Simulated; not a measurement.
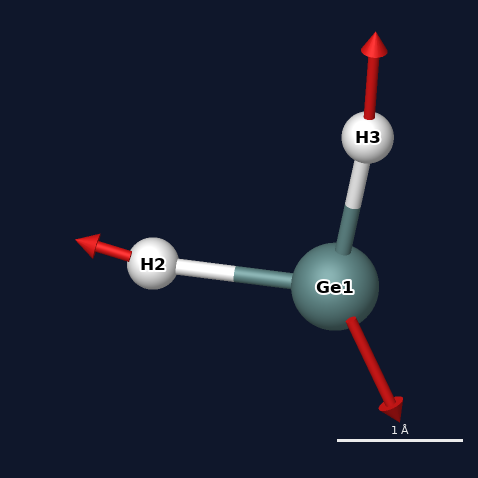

Arrows show the forces on the atoms, 0.3 Å of arrow for 1 eV/Å; forces under a tenth of the largest aren't drawn. Level of theory: RHF-CCSD(T) (frozen core)/def2-TZVPP.

On which atom is the force largest, and how large is it?

Answer. On Ge1: 3.31 eV/Å.

Which bond do the forces act along most?

Answer. Ge1–H3, now 1.441 Å: the forces push its atoms apart, so a first step downhill lengthens it.

List the force components in the frame of the picture (x right, y up, z towards the viewer), in eV/Å.

| atom | Fx | Fy | Fz |
| --- | --- | --- | --- |
| Ge1 | 1.31 | −2.75 | −1.28 |
| H2 | −1.49 | 0.46 | −0.10 |
| H3 | 0.18 | 2.29 | 1.38 |

Run time: the CCSD(T)/def2-TZVPP run behind this (3 atoms in its input) took 6.5 s of wall time on 2 threads (processor not recorded). The program was a development build.
